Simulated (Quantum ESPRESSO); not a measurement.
# CdPbS2 (invented, CuAu-ordered zincblende type): band edges, effective masses and transport, part 6 of 7

How do electrons and holes move in CdPbS2 (invented, CuAu-ordered zincblende type)? Find the band edges, their curvature and the transport coefficients against doping.

Quantum ESPRESSO 7.5; DFT PBEsol, scalar-relativistic, plane waves, GBRV ultrasoft pseudopotentials.

So far, gap on the ground-state mesh (eV): step 3 (relaxation) 1.03. The relaxed cell has a = 4.309, c = 6.315 Å (conventional setting).

## (7) Curvature at the band edges

The curvature is taken from levels at small steps around each extremum, in 13 directions and at two step lengths.

bands.in

```
&control
  verbosity = 'high'
   calculation = 'bands'
   prefix = 'x'
   outdir = './tmp'
   pseudo_dir = './pseudo'
/
&system
  nbnd = 29
   ibrav = 0
   nat = 4
   ntyp = 3
   ecutwfc = 40.0
   ecutrho = 240.0
   occupations = 'smearing'
   smearing = 'mv'
   degauss = 0.02
/
&electrons
  diago_full_acc = .true.
  diago_thr_init = 1.0d-9
   conv_thr = 1.0d-12
   mixing_beta = 0.7
   electron_maxstep = 100
/
ATOMIC_SPECIES
 Cd    112.4140  Cd.upf
 Pb    207.2000  Pb.upf
 S      32.0600  S.upf
CELL_PARAMETERS angstrom
     4.309475268    0.000000000    0.000000000
     0.000000000    4.309475268    0.000000000
     0.000000000    0.000000000    6.314595757
ATOMIC_POSITIONS crystal
 Cd     0.000000000   0.000000000   0.000000000
 Pb     0.500000000   0.500000000   0.500000000
 S      0.000000000   0.500000000   0.214411808
 S      0.500000000   0.000000000   0.785588192
K_POINTS crystal
 265
   0.000000000 -0.500000000 -0.500000000 1
   0.027434972 -0.500000000 -0.500000000 1
   0.000000000 -0.472565028 -0.500000000 1
   0.000000000 -0.500000000 -0.459800035 1
   0.019399454 -0.480600546 -0.500000000 1
   0.019399454 -0.519399454 -0.500000000 1
   0.019399454 -0.500000000 -0.471574332 1
   0.019399454 -0.500000000 -0.528425668 1
      [... 257 more points cut here ...]
```

Launch:

```sh
$ OMP_NUM_THREADS=1 mpirun -n 4 pw.x -nk 4 -in bands.in > bands.out
```

What it wrote:

```text
[banner, memory and clock lines left out]
Program PWSCF v.7.5

     Atomic positions and unit cell read from directory:
     ./tmp/x.save/

     Message from routine setup:
     using ibrav=0 with symmetry is DISCOURAGED, use correct ibrav instead

     G-vector sticks info

     bravais-lattice index     =            0
     lattice parameter (alat)  =       8.1437  a.u.
     unit-cell volume          =     791.3907 (a.u.)^3
     number of atoms/cell      =            4
     number of atomic types    =            3
     number of electrons       =        38.00
     number of Kohn-Sham states=           29
     kinetic-energy cutoff     =      40.0000  Ry
     charge density cutoff     =     240.0000  Ry
     Exchange-correlation= SLA  PW   PSX  PSC
                           (   1   4  10   8   0   0   0)

     celldm(1)=   8.143728  celldm(2)=   0.000000  celldm(3)=   0.000000
     celldm(4)=   0.000000  celldm(5)=   0.000000  celldm(6)=   0.000000

     crystal axes: (cart. coord. in units of alat)
               a(1) = (   1.000000   0.000000   0.000000 )
               a(2) = (   0.000000   1.000000   0.000000 )
               a(3) = (   0.000000   0.000000   1.465282 )

     reciprocal axes: (cart. coord. in units 2 pi/alat)
               b(1) = (  1.000000  0.000000  0.000000 )
               b(2) = (  0.000000  1.000000  0.000000 )
               b(3) = (  0.000000  0.000000  0.682463 )

     PseudoPot. # 1 for Cd read from file:
     ./pseudo/Cd.upf
     Pseudo is Ultrasoft + core correction, Zval = 12.0
     Using radial grid of  889 points,  6 beta functions with:
                l(1) =   0
                l(2) =   0
                l(3) =   1
                l(4) =   1
                l(5) =   2
                l(6) =   2
     Q(r) pseudized with  6 coefficients,  rinner =    1.000   1.000   1.000
                                                       1.000   1.000

     PseudoPot. # 2 for Pb read from file:
     ./pseudo/Pb.upf
     Pseudo is Ultrasoft + core correction, Zval = 14.0
     Using radial grid of  899 points,  6 beta functions with:
                l(1) =   0
                l(2) =   0
                l(3) =   1
                l(4) =   1
                l(5) =   2
                l(6) =   2
     Q(r) pseudized with  6 coefficients,  rinner =    1.000   1.000   1.000
                                                       1.000   1.000

     PseudoPot. # 3 for S  read from file:
     ./pseudo/S.upf
     Pseudo is Ultrasoft + core correction, Zval =  6.0
     Using radial grid of  907 points,  6 beta functions with:
                l(1) =   0
                l(2) =   0
                l(3) =   1
                l(4) =   1
                l(5) =   2
                l(6) =   2
     Q(r) pseudized with  8 coefficients,  rinner =    1.300   1.300   1.300
                                                       1.300   1.300

     atomic species   valence    mass     pseudopotential
     Cd               12.00   112.41400     Cd( 1.00)
     Pb               14.00   207.20000     Pb( 1.00)
     S                 6.00    32.06000     S ( 1.00)

      8 Sym. Ops. (no inversion) found

   Cartesian axes

     site n.     atom                  positions (alat units)
         1        Cd     tau(   1) = (   0.0000000   0.0000000   0.0000000  )
         2        Pb     tau(   2) = (   0.5000000   0.5000000   0.7326409  )
         3        S      tau(   3) = (   0.0000000   0.5000000   0.3141737  )
         4        S      tau(   4) = (   0.5000000   0.0000000   1.1511081  )

   Crystallographic axes

     site n.     atom                  positions (cryst. coord.)
         1        Cd     tau(   1) = (  0.0000000  0.0000000  0.0000000  )
         2        Pb     tau(   2) = (  0.5000000  0.5000000  0.5000000  )
         3        S      tau(   3) = (  0.0000000  0.5000000  0.2144118  )
         4        S      tau(   4) = (  0.5000000  0.0000000  0.7855882  )

     number of k points=   265  Marzari-Vanderbilt smearing, width (Ry)=  0.0200
                       cart. coord. in units 2pi/alat
        k(    1) = (   0.0000000  -0.5000000  -0.3412313), wk =   0.0075472
        k(    2) = (   0.0274350  -0.5000000  -0.3412313), wk =   0.0075472
        k(    3) = (   0.0000000  -0.4725650  -0.3412313), wk =   0.0075472
        k(    4) = (   0.0000000  -0.5000000  -0.3137963), wk =   0.0075472
        k(    5) = (   0.0193995  -0.4806005  -0.3412313), wk =   0.0075472
        k(    6) = (   0.0193995  -0.5193995  -0.3412313), wk =   0.0075472
        [...]

                       cryst. coord.
        k(    1) = (   0.0000000  -0.5000000  -0.5000000), wk =   0.0075472
        k(    2) = (   0.0274350  -0.5000000  -0.5000000), wk =   0.0075472
        k(    3) = (   0.0000000  -0.4725650  -0.5000000), wk =   0.0075472
        k(    4) = (   0.0000000  -0.5000000  -0.4598000), wk =   0.0075472
        k(    5) = (   0.0193995  -0.4806005  -0.5000000), wk =   0.0075472
        k(    6) = (   0.0193995  -0.5193995  -0.5000000), wk =   0.0075472
        [...]

     Dense  grid:    49627 G-vectors     FFT dimensions: (  45,  45,  60)

     Smooth grid:    27061 G-vectors     FFT dimensions: (  36,  36,  50)

     Dynamical RAM for                 wfc:       1.50 MB

     Dynamical RAM for     wfc (w. buffer):       1.50 MB

     Dynamical RAM for           str. fact:       2.27 MB

     Dynamical RAM for           local pot:       0.00 MB

     Dynamical RAM for          nlocal pot:       3.71 MB

     Dynamical RAM for                qrad:       3.73 MB

     Dynamical RAM for          rho,v,vnew:       5.05 MB

     Dynamical RAM for           G-vectors:       3.05 MB

     Dynamical RAM for          h,s,v(r/c):       0.15 MB

     Dynamical RAM for          <psi|beta>:       0.03 MB

     Dynamical RAM for                 psi:       2.99 MB

     Dynamical RAM for                hpsi:       2.99 MB

     Dynamical RAM for                spsi:       2.99 MB

     Dynamical RAM for      wfcinit/wfcrot:       3.01 MB

     Dynamical RAM for           addusdens:      36.16 MB

     Check: negative core charge=   -0.000004

     The potential is recalculated from file :
     ./tmp/x.save/charge-density

     negative rho (up, down):  3.656E-02 0.000E+00
     Starting wfcs are   26 randomized atomic wfcs +    3 random wfcs

     Band Structure Calculation
     Davidson diagonalization with overlap

     Computing kpt #:     1  of    67 on this pool

     Computing kpt #:     2  of    67 on this pool

     Computing kpt #:     3  of    67 on this pool

     Computing kpt #:     4  of    67 on this pool

     Computing kpt #:     5  of    67 on this pool

     Computing kpt #:     6  of    67 on this pool
     c_bands:  3 eigenvalues not converged

     Computing kpt #:     7  of    67 on this pool

     Computing kpt #:     8  of    67 on this pool

     Computing kpt #:     9  of    67 on this pool

     Computing kpt #:    10  of    67 on this pool

     Computing kpt #:    11  of    67 on this pool

     Computing kpt #:    12  of    67 on this pool

     Computing kpt #:    13  of    67 on this pool
     c_bands:  2 eigenvalues not converged

     Computing kpt #:    14  of    67 on this pool
     c_bands:  2 eigenvalues not converged

     Computing kpt #:    15  of    67 on this pool

     Computing kpt #:    16  of    67 on this pool

[...]
c_bands:  3 eigenvalues not converged

[...]
c_bands:  2 eigenvalues not converged

[...]
Computing kpt #:    60  of    67 on this pool

     Computing kpt #:    61  of    67 on this pool

     Computing kpt #:    62  of    67 on this pool

     Computing kpt #:    63  of    67 on this pool

     Computing kpt #:    64  of    67 on this pool

     Computing kpt #:    65  of    67 on this pool

     Computing kpt #:    66  of    67 on this pool

     Computing kpt #:    67  of    67 on this pool

     ethr =  1.00E-09,  avg # of iterations = 85.1

     End of band structure calculation

          k = 0.0000-0.5000-0.3412 (  3372 PWs)   bands (ev):

   -10.8489 -10.8388 -10.8069 -10.7827 -10.7403  -6.6471  -6.4199  -2.5086
    -2.3509  -2.3412  -2.2295  -2.1964  -1.9069   0.6935   3.4607   3.8425
     3.9698   4.0219   4.1279   6.8516   9.2463   9.5256   9.6825  11.4994
    11.7984  11.9714  13.4751  14.0533  14.4352

          k = 0.0274-0.5000-0.3412 (  3380 PWs)   bands (ev):

   -10.8486 -10.8387 -10.8070 -10.7829 -10.7402  -6.6447  -6.4190  -2.5087
    -2.3488  -2.3410  -2.2304  -2.1959  -1.9066   0.6963   3.4475   3.7712
     3.9383   4.0246   4.2067   6.8735   9.2168   9.5546   9.6889  11.4600
    11.8217  11.9608  13.4927  14.0524  14.4683

          k = 0.0000-0.4726-0.3412 (  3380 PWs)   bands (ev):

   -10.8498 -10.8378 -10.8068 -10.7827 -10.7404  -6.6489  -6.4225  -2.5087
    -2.3811  -2.3211  -2.2291  -2.1993  -1.8919   0.7060   3.4566   3.8389
     3.9134   4.0214   4.1940   6.8612   9.2495   9.4916   9.7018  11.5077
    11.7716  11.9698  13.4885  14.0530  14.3779

          k = 0.0000-0.5000-0.3138 (  3372 PWs)   bands (ev):

   -10.8489 -10.8387 -10.8069 -10.7827 -10.7403  -6.6472  -6.4202  -2.5086
    -2.3513  -2.3489  -2.2295  -2.1963  -1.8956   0.7004   3.4123   3.8422
     3.9508   4.0216   4.1783   6.8725   9.2501   9.5145   9.6722  11.5062
    11.7984  11.9551  13.4960  14.0536  14.4352

     [... levels at further points cut ...]
          k = 0.0317-0.0317-0.3729 (  3384 PWs)   bands (ev):

   -10.8919 -10.7965 -10.7847 -10.7846 -10.7530  -6.9213  -6.6701  -2.8133
    -2.5234  -2.5223  -2.3263  -2.1690  -0.8331   2.2554   3.4174   3.4540
     3.8775   3.9143   5.6329   7.0193   8.5902   8.8923   9.5919   9.6119
    11.5917  12.7594  12.8016  12.9624  14.0312

     XML data file, pseudopotentials, collected wavefunctions
```

Wall time 3.4 min (4 MPI ranks of Arm Neoverse V1, shared host); peak memory 0.09 GiB; 14 min of CPU time.

Numbers from this step:

- gap: 1.034 eV
- least direct gap at the extrema: 1.294 eV

Principal masses from central differences at 0.008 and 0.03 1/Å; none where several bands meet, where no mass tensor could be fitted or where the gap at the point is too small for a parabola; 0.04 and 0.08 1/Å away from Γ, extrapolated to zero step, since the plane-wave count jumps with k. Band extrema:

```
      band  point    k1    k2   k3  valleys in the zone  degeneracy  E - E_VBM (eV)  direct gap there (eV)  m1 (m_e)  m2 (m_e)  m3 (m_e)  DOS mass of one valley (m_e)  conductivity mass (m_e)  non-parabolicity (1/eV)
conduction      R     0  -0.5  0.5                    2           1           1.034                  2.724     0.276     0.291     0.636                         0.371                    0.348                        -
conduction      Z     0     0  0.5                    1           1           1.138                  1.294     0.359     0.359     0.404                         0.373                    0.373                        -
conduction      M  -0.5  -0.5    0                    1           2            1.16                  1.869         -         -         -                             -                        -                        -
   valence      A  -0.5  -0.5  0.5                    1           1               0                  2.531     0.537      1.01      1.01                         0.819                    0.781                        -
   valence      Z     0     0  0.5                    1           1         -0.1556                  1.294     0.277      45.6      45.6                          8.32                    0.821                        -
```

Cartesian directions of the cell. Directional masses, by row:

| band | point | branch from the edge | offset from the edge (eV) | m along 100 (m_e) | m along 010 (m_e) | m along 001 (m_e) | m along 110 (m_e) | m along 101 (m_e) | m along 011 (m_e) | m along 111 (m_e) |
| --- | --- | --- | --- | --- | --- | --- | --- | --- | --- | --- |
| conduction | R | 1 | 0 | 0.276 | 0.637 | 0.291 | 0.385 | 0.283 | 0.399 | 0.347 |
| conduction | Z | 1 | 0 | 0.359 | 0.359 | 0.404 | 0.359 | 0.38 | 0.38 | 0.373 |
| conduction | M | 1 | 0 | 0.628 | 0.628 | 0.374 | 1.54 | 0.469 | 0.469 | 0.755 |
| conduction | M | 2 | 0 | 0.543 | 0.543 | 0.374 | 0.359 | 0.443 | 0.443 | 0.364 |
| valence | A | 1 | 0 | 1.01 | 1.01 | 0.537 | 1.01 | 0.701 | 0.701 | 0.781 |
| valence | Z | 1 | 0 | 42.7 | 42.7 | 0.277 | 48.9 | 0.55 | 0.55 | 0.821 |

Band alignment, in eV, zero at the valence-band maximum:

```csv
,energy (eV)
conduction R,1.03
conduction Z,1.14
conduction M,1.16
conduction M,1.16
valence A,0.00
valence Z,-0.16
```

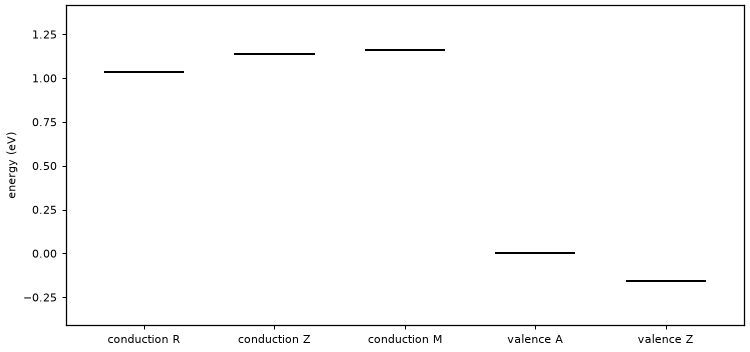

Band alignment.

The refined gap is 1.034 eV, within a few meV of the value on the ground-state mesh. Spin–orbit coupling is left out, and with these heavy atoms it can move the edges and change the masses.

[end of part 6 of 7]

[Launcher and loader lines and one remark on files are left out of these logs.]

[Logs are printed without paths, hosts, clocks, repeated set-up lines and the standing remarks that a program may print on its own settings, such as how far it seeks lower states.]

[Hosts, paths, dates, database ids (printed as entryN), source tags and the programs' standing remarks are cut or masked in the printed files.]
